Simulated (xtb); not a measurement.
# GaH3F− (SMILES [F][GaH3-]): GFN-FF

What is the energy change on altering one bond length of GaH3F− at GFN-FF? 

The results are computed with xtb 6.7.1.

3 further runs of the same task are left out: 3 set aside as unsound or not needed.

### 1 The molecule

The species is GaH3F− (5 atoms), meant as a singlet with charge -1. As SMILES, `[F][GaH3-]`. The shape comes from GFN2-xTB, which is rough for such elements, and wasn't checked as a minimum.

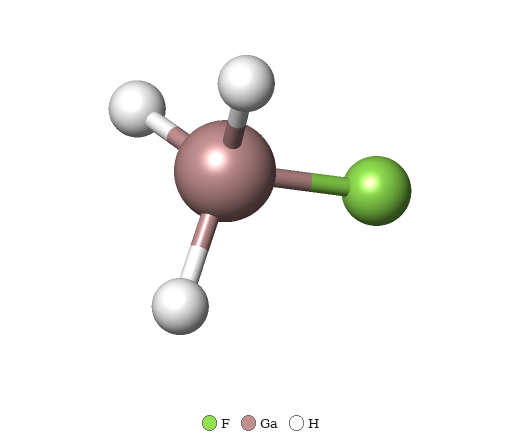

Viewed from a chosen angle; fluorine green, gallium pink, hydrogen white.

### 2 Energy and gradient at GFN-FF

The input, coord:

```
$coord
     -0.945902411681     -0.937115185202      2.897120224403  f
      0.055595742586      0.050871427275     -0.159322809567  ga
     -1.651374968527      2.323852907236     -0.895427826893  h
     -0.335048441896     -2.260377006710     -1.930355236305  h
      2.876748976779      0.822786754662      0.087966751101  h
$end
```

Run with:

```bash
$ xtb coord --gfnff --chrg -1 --grad > out.txt 2> xtb.err
```

The log of the run:

```text
* xtb version 6.7.1
[...]
         ::                     SUMMARY                     ::
         :::::::::::::::::::::::::::::::::::::::::::::::::::::
         :: total energy              -1.414540686857 Eh    ::
         :: gradient norm              0.018124504673 Eh/a0 ::
         ::.................................................::
         :: bond energy               -0.325753326107 Eh    ::
         :: angle energy               0.000137985906 Eh    ::
         :: torsion energy             0.000000000000 Eh    ::
         :: repulsion energy           0.008958816910 Eh    ::
         :: electrostat energy        -1.096607247211 Eh    ::
         :: dispersion energy         -0.001276916355 Eh    ::
         :: HB energy                  0.000000000000 Eh    ::
         :: XB energy                  0.000000000000 Eh    ::
         :: bonded atm energy          0.000000000000 Eh    ::
         :: external energy            0.000000000000 Eh    ::
         :: add. restraining           0.000000000000 Eh    ::
         :: total charge              -1.000000000000 e     ::
[...]
molecular dipole:
                 x           y           z       tot (Debye)
 q only:        0.296       0.293      -0.908       2.539
           -------------------------------------------------
          | TOTAL ENERGY               -1.414540686857 Eh   |
          | GRADIENT NORM               0.018124504673 Eh/α |
           -------------------------------------------------
########################################################################
[WARNING] Runtime exception occurred
-1- gfnff_setup: Could not read topology file.
########################################################################
[...]
```

Standard error:

```text
normal termination of xtb
```

It took 0.021 s on 1 thread of Intel Xeon 6975P-C (Granite Rapids), shared host.

### 3 The distorted shape at the same level

The input, input.inp:

```
$chrg -1
$spin 0
$end
```

The input, input.xyz:

```xyz
5

F     -0.438540    -0.129017     1.814221
Ga     0.091430     0.393803     0.196821
H     -0.811860     1.596613    -0.192709
H     -0.177300    -1.196140    -1.021500
H      1.584320     0.802283     0.327681
```

Run with:

```bash
$ xtb input.xyz --gfnff -I input.inp --grad -P 1 | tee input.out
```

The log of the run:

```text
* xtb version 6.7.1
[...]
         ::                     SUMMARY                     ::
         :::::::::::::::::::::::::::::::::::::::::::::::::::::
         :: total energy              -1.389301755444 Eh    ::
         :: gradient norm              0.074273496992 Eh/a0 ::
         ::.................................................::
         :: bond energy               -0.293825318693 Eh    ::
         :: angle energy               0.000101882670 Eh    ::
         :: torsion energy             0.000000000000 Eh    ::
         :: repulsion energy           0.007053649471 Eh    ::
         :: electrostat energy        -1.101211947195 Eh    ::
         :: dispersion energy         -0.001420021697 Eh    ::
         :: HB energy                  0.000000000000 Eh    ::
         :: XB energy                  0.000000000000 Eh    ::
         :: bonded atm energy          0.000000000000 Eh    ::
         :: external energy            0.000000000000 Eh    ::
         :: add. restraining           0.000000000000 Eh    ::
         :: total charge              -1.000000000000 e     ::
[...]
molecular dipole:
                 x           y           z       tot (Debye)
 q only:        0.208      -0.207      -1.277       3.331
           -------------------------------------------------
          | TOTAL ENERGY               -1.389301755444 Eh   |
          | GRADIENT NORM               0.074273496992 Eh/α |
           -------------------------------------------------
########################################################################
[WARNING] Runtime exception occurred
-1- gfnff_setup: Could not read topology file.
########################################################################
[...]
```

Standard error:

```text
normal termination of xtb
```

Run time: 0.021 s. Hardware: 1 thread of Intel Xeon 6975P-C (Granite Rapids), shared host.

### 4 Summary of results

At GFN-FF:

| quantity | value |
| --- | --- |
| first shape: steric energy (arbitrary zero) | -1.41454 Eh |
| first shape: dispersion energy | -3.35 kJ/mol |
| first shape: largest force on an atom | 0.459 eV/Å |
| distorted shape: steric energy (arbitrary zero) | -1.38930 Eh |
| distorted shape: dispersion energy | -3.73 kJ/mol |
| distorted shape: largest force on an atom | 2.821 eV/Å |
| energy change with the Ga2–H4 bond stretched from 1.555 to 2.021 Å | 0.687 eV |

What this shows: With the Ga2–H4 bond stretched from 1.555 to 2.021 Å the energy rises by 0.69 eV (66.3 kJ/mol). The first shape isn't relaxed at this level, so the change isn't measured from a minimum. The largest force (first shape) is 0.46 eV/Å: the shape isn't a stationary point for this species at this level.
